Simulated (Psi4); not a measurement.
Run report: C3H2F4, single-point calculation

The run: single-point calculation of C3H2F4. Method and program: B3LYP/def2-SVPD, RKS (Psi4 1.11).

The geometry comes from this level: PBE0-D4/def2-TZVP.

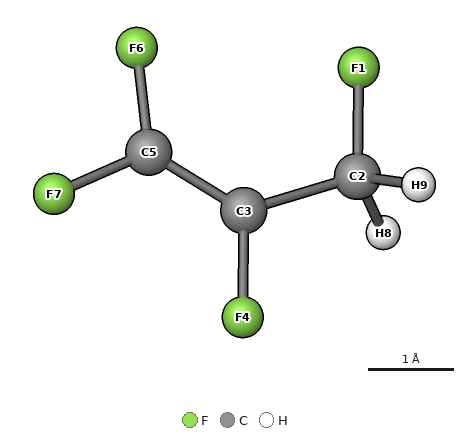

**Figure 1.** The structure (ball-and-stick view, seen at a tilt; atoms are numbered from 1 in the order of the input). Bond lengths as drawn: C–C 1.32 to 1.49 Å, C–F 1.31 to 1.37 Å and C–H 1.10 Å.

Input (input.in):
```
memory 1600 MB

molecule m {
  0 1
  F     -1.259700     1.424300     0.036600
  C     -1.185100     0.068700     0.194200
  C      0.206400    -0.437300     0.026300
  F      0.276600    -1.767700     0.179600
  C      1.321400     0.223400    -0.240700
  F      1.409000     1.516000    -0.415500
  F      2.488200    -0.362800    -0.361600
  H     -1.546900    -0.194400     1.195100
  H     -1.836000    -0.412600    -0.545100
  units angstrom
  symmetry c1
}

set globals {
  basis def2-SVPD
  scf_type df
  guess sad
}

e, wfn = energy("b3lyp", return_wfn=True)
```

Run on 1 thread of Intel Xeon (Granite Rapids), 12 GiB of memory available, shared host.

Launched with:
```bash
psi4 -n 1 input.in input.out
```

The program's output:
```
Psi4 1.11 release

   => Loading Basis Set <=

    Name: DEF2-SVPD
    Role: ORBITAL
    Keyword: BASIS

         ---------------------------------------------------------
                                   SCF
                              RKS Reference
                        1 Threads,   1525 MiB Core
         ---------------------------------------------------------

  ==> Geometry <==

    Molecular point group: c1
    Full point group: C1

    Geometry (in Angstrom), charge = 0, multiplicity = 1:

       Center              X                  Y                   Z               Mass
    ------------   -----------------  -----------------  -----------------  -----------------
         F           -1.751469475739     1.310004400009     0.126448121276    18.998403162730
         C           -1.676869475739    -0.045595599991     0.284048121276    12.000000000000
         C           -0.285369475739    -0.551595599991     0.116148121276    12.000000000000
         F           -0.215169475739    -1.881995599991     0.269448121276    18.998403162730
         C            0.829630524261     0.109104400009    -0.150851878724    12.000000000000
         F            0.917230524261     1.401704400009    -0.325651878724    18.998403162730
         F            1.996430524261    -0.477095599991    -0.271751878724    18.998403162730
         H           -2.038669475739    -0.308695599991     1.284948121276     1.007825032230
         H           -2.327769475739    -0.526895599991    -0.455251878724     1.007825032230

  Running in c1 symmetry.

  Rotational constants: A =      0.11814  B =      0.07786  C =      0.04735 [cm^-1]
  Rotational constants: A =   3541.73709  B =   2334.18009  C =   1419.52189 [MHz]
  Nuclear repulsion =  319.177697737356198

  Charge       = 0
  Multiplicity = 1
  Electrons    = 56
  Nalpha       = 28
  Nbeta        = 28

  ==> Algorithm <==

  SCF Algorithm Type is DF.
  DIIS enabled.
  MOM disabled.
  Fractional occupation disabled.
  Guess Type is SAD.
  Energy threshold   = 1.00e-06
  Density threshold  = 1.00e-06
  Integral threshold = 1.00e-12

  ==> Primary Basis <==

  Basis Set: DEF2-SVPD
    Blend: DEF2-SVPD
    Number of shells: 68
    Number of basis functions: 168
    Number of Cartesian functions: 182
    Spherical Harmonics?: true
    Max angular momentum: 2

  ==> DFT Potential <==

   => LibXC <=

    Version 7.1.2

   => Composite Functional: B3LYP <=

    B3LYP Hyb-GGA Exchange-Correlation Functional

    Deriv               =              1
    GGA                 =           TRUE
    Meta                =          FALSE

    Exchange Hybrid     =           TRUE
    MP2 Hybrid          =          FALSE

   => Exchange Functionals <=

    0.0800   Slater exchange
    0.7200         Becke 88

   => Exact (HF) Exchange <=

    0.2000               HF

   => Correlation Functionals <=

    0.1900   Vosko, Wilk & Nusair (VWN5_RPA)
    0.8100   Lee, Yang & Parr

   => LibXC Density Thresholds  <==

    XC_HYB_GGA_XC_B3LYP:  1.00E-15

   => Molecular Quadrature <=

    Radial Scheme          =       TREUTLER
    Pruning Scheme         =           NONE
    Nuclear Scheme         =       TREUTLER

    Blocking Scheme        =         OCTREE
    BS radius alpha        =              1
    Pruning alpha          =              1
    Radial Points          =             75
    Spherical Points       =            302
    Total Points           =         194575
    Total Blocks           =           1495
    Max Points             =            254
    Max Functions          =            165
    Weights Tolerance      =       1.00E-15

   => Loading Basis Set <=

    Name: (DEF2-SVPD AUX)
    Role: JKFIT
    Keyword: DF_BASIS_SCF

  ==> Integral Setup <==

  DFHelper Memory: AOs need 0.125 GiB; user supplied 0.328 GiB.
  SCF_SUBTYPE=INCORE selected. In-core MEM_DF algorithm will be used.
  Using in-core AOs.

  ==> MemDFJK: Density-Fitted J/K Matrices <==

    J tasked:                   Yes
    K tasked:                   Yes
    wK tasked:                   No
    Memory [MiB]:               335
    Algorithm:                 Core
    Schwarz Cutoff:           1E-12
    Mask sparsity (%):       2.0975
    Fitting Condition:        1E-10

   => Auxiliary Basis Set <=

  Basis Set: (DEF2-SVPD AUX)
    Blend: DEF2-UNIVERSAL-JKFIT
    Number of shells: 187
    Number of basis functions: 569
    Number of Cartesian functions: 679
    Spherical Harmonics?: true
    Max angular momentum: 4

  Cached 100.0% of DFT collocation blocks in 0.790 [GiB].

  Minimum eigenvalue in the overlap matrix is 5.9206249088E-05.
  Reciprocal condition number of the overlap matrix is 5.8220131335E-06.
    Using symmetric orthogonalization.

  ==> Pre-Iterations <==

  SCF Guess: Superposition of Atomic Densities via on-the-fly atomic UHF (no occupation information).

   -------------------------
    Irrep   Nso     Nmo
   -------------------------
     A        168     168
   -------------------------
    Total     168     168
   -------------------------

  ==> Iterations <==

                           Total Energy        Delta E     RMS |[F,P]|

   @DF-RKS iter SAD:  -514.28847500715642   -5.14288e+02   0.00000e+00
   @DF-RKS iter   1:  -514.34511751848811   -5.66425e-02   3.32412e-03 DIIS/ADIIS
   @DF-RKS iter   2:  -514.31858858654925    2.65289e-02   3.66673e-03 DIIS/ADIIS
   @DF-RKS iter   3:  -514.46980193969296   -1.51213e-01   7.70025e-04 DIIS/ADIIS
   @DF-RKS iter   4:  -514.47737954412526   -7.57760e-03   2.18461e-04 DIIS/ADIIS
   @DF-RKS iter   5:  -514.47791633171187   -5.36788e-04   7.01221e-05 DIIS
   @DF-RKS iter   6:  -514.47796402388622   -4.76922e-05   1.84453e-05 DIIS
   @DF-RKS iter   7:  -514.47796731217068   -3.28828e-06   4.85825e-06 DIIS
   @DF-RKS iter   8:  -514.47796755843910   -2.46268e-07   1.04537e-06 DIIS
   @DF-RKS iter   9:  -514.47796756881917   -1.03801e-08   4.55056e-07 DIIS
  Energy and wave function converged.

  ==> Post-Iterations <==

   Electrons on quadrature grid:
      Ntotal   =   55.9999867121 ; deviation = -1.329e-05

    Orbital Energies [Eh]
    ---------------------

    Doubly Occupied:

       1A    -24.759282     2A    -24.759115     3A    -24.742877
       4A    -24.715220     5A    -10.378056     6A    -10.305561
       7A    -10.302872     8A     -1.305023     9A     -1.249875
      10A     -1.240010    11A     -1.217120    12A     -0.822231
      13A     -0.740195    14A     -0.657228    15A     -0.614973
      16A     -0.597338    17A     -0.564289    18A     -0.545472
      19A     -0.531070    20A     -0.528298    21A     -0.489700
      22A     -0.483068    23A     -0.475415    24A     -0.455529
      25A     -0.451000    26A     -0.385492    27A     -0.385057
      28A     -0.273540

    Virtual:

      29A      0.001945    30A      0.004267    31A      0.007648
      32A      0.033517    33A      0.071983    34A      0.082407
      35A      0.095843    36A      0.104410    37A      0.112342
      38A      0.114167    39A      0.132197    40A      0.139953
      41A      0.156441    42A      0.172052    43A      0.177077
      44A      0.185584    45A      0.189226    46A      0.199164
      47A      0.216578    48A      0.219043    49A      0.243972
      50A      0.260292    51A      0.274870    52A      0.281561
      53A      0.293640    54A      0.298605    55A      0.310220
      56A      0.320752    57A      0.343605    58A      0.348832
      59A      0.359151    60A      0.376159    61A      0.377464
      62A      0.403758    63A      0.414264    64A      0.417275
      65A      0.433774    66A      0.440682    67A      0.462470
      68A      0.477348    69A      0.503514    70A      0.503565
      71A      0.508878    72A      0.539440    73A      0.549193
      74A      0.575001    75A      0.577633    76A      0.586089
      77A      0.618303    78A      0.620684    79A      0.647742
      80A      0.659621    81A      0.662919    82A      0.694847
      83A      0.718860    84A      0.725352    85A      0.730329
      86A      0.751178    87A      0.759980    88A      0.760244
      89A      0.775247    90A      0.781669    91A      0.788217
      92A      0.803806    93A      0.832996    94A      0.849620
      95A      0.865802    96A      0.928101    97A      0.930591
      98A      0.960051    99A      0.960248   100A      0.970471
     101A      1.007035   102A      1.023748   103A      1.054546
     104A      1.080992   105A      1.092293   106A      1.114699
     107A      1.132045   108A      1.141870   109A      1.173832
     110A      1.242451   111A      1.338753   112A      1.457866
     113A      1.478172   114A      1.523125   115A      1.594964
     116A      1.639489   117A      1.655017   118A      1.689327
     119A      1.731452   120A      1.760830   121A      1.779665
     122A      1.824965   123A      1.837828   124A      1.848353
     125A      1.878601   126A      1.902898   127A      1.933126
     128A      1.934423   129A      1.967785   130A      2.007867
     131A      2.041519   132A      2.058131   133A      2.120814
     134A      2.162599   135A      2.190916   136A      2.212963
     137A      2.277440   138A      2.331908   139A      2.335920
     140A      2.352677   141A      2.426243   142A      2.486741
     143A      2.518659   144A      2.545658   145A      2.670933
     146A      2.782249   147A      2.936404   148A      2.976037
     149A      3.283288   150A      3.298687   151A      3.306497
     152A      3.330619   153A      3.343834   154A      3.360471
     155A      3.368711   156A      3.400027   157A      3.405445
     158A      3.412355   159A      3.440698   160A      3.460768
     161A      3.477736   162A      3.486276   163A      3.560040
     164A      3.733163   165A      3.867429   166A      3.913295
     167A      3.976295   168A      4.087084

    Final Occupation by Irrep:
              A
    DOCC [    28 ]
    NA   [    28 ]
    NB   [    28 ]

  @DF-RKS Final Energy:  -514.47796756881917

   => Energetics <=

    Nuclear Repulsion Energy =            319.1776977373561976
    One-Electron Energy =               -1345.2679684012543930
    Two-Electron Energy =                 559.1294177219099311
    DFT Exchange-Correlation Energy =     -47.5171146268310665
    Empirical Dispersion Energy =           0.0000000000000000
    VV10 Nonlocal Energy =                  0.0000000000000000
    Total Energy =                       -514.4779675688191674

Computation Completed

Properties will be evaluated at   0.000000,   0.000000,   0.000000 [a0]

Properties computed using the SCF density matrix

 Multipole Moments:

 ------------------------------------------------------------------------------------
     Multipole            Electronic (a.u.)      Nuclear  (a.u.)        Total (a.u.)
 ------------------------------------------------------------------------------------

 L = 1.  Multiply by 2.5417464519 to convert [e a0] to [Debye]
 Dipole X            :          4.4710474           -4.9867806           -0.5157332
 Dipole Y            :          0.8092087           -1.1159846           -0.3067759
 Dipole Z            :         -0.8434750            0.9679079            0.1244328
 Magnitude           :                                                    0.6128423

 ------------------------------------------------------------------------------------

	total time  =         11 seconds =       0.18 minutes

    Psi4 run time: 0:00:10.93
```

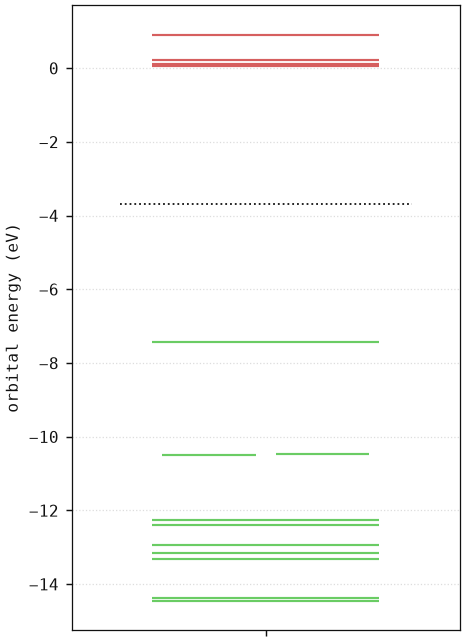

**Figure 2.** Orbital energies near the frontier; the dotted line parts filled from empty levels, and levels within 0.02 eV of each other stand side by side. Highest filled −7.44 eV, lowest empty 0.05 eV, 7.49 eV apart.

Key numbers:

| quantity | value |
| --- | --- |
| outcome | converged |
| total energy | −514.477968 hartree |
| basis functions | 168 |
| HOMO | −7.44 eV |
| LUMO | 0.05 eV |
| dipole moment | 1.56 D |
| wall time | 12 s |
| peak memory | 1.2 GiB |
